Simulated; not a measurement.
# Tunnelling through a barrier: Rh/LiH/Pt

Runs of a Rh/LiH/Pt, by PBE; each point is a run of its own. The parts are Rh fcc (001), LiH rock salt (001) and Pt fcc (001). To fit on one net, parts of the stack are strained in the plane by up to 2.4 %. Spin–orbit coupling is left out. Both spins are treated alike. The vertical scale is logarithmic.

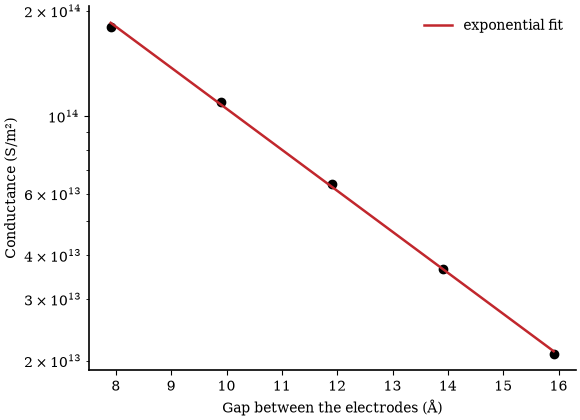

The conductance falls by a factor e for every 3.70 Å, which is a decay of β = 0.27 per Å. Single conductances are uncertain: the largest of the program's own error estimates, for the mesh of k-points, reaches 11 %, and others add to it.

| Gap between the electrodes (Å) | Conductance (S/m²) |
| --- | --- |
| 7.91 | 1.8 × 10¹⁴ |
| 9.91 | 1.1 × 10¹⁴ |
| 11.91 | 6.4 × 10¹³ |
| 13.91 | 3.7 × 10¹³ |
| 15.91 | 2.1 × 10¹³ |

Values given without a source come from calculations.

Measured cost of this study's runs, whether or not they are used above (SCF and transmission, PBE, k-mesh 10×10×1, cutoff 420 eV), all on 4 threads of Arm Neoverse V1, shared host:

| formula | atoms | wall time |
| --- | --- | --- |
| Li2H2Pt8Rh11 | 23 | 3.4 min |
| Li3H3Pt8Rh11 | 25 | 4.6 min |
| Li4H4Pt8Rh11 | 27 | 4 min |
| Li5H5Pt8Rh11 | 29 | 5.9 min |
| Li6H6Pt8Rh11 | 31 | 4.8 min |
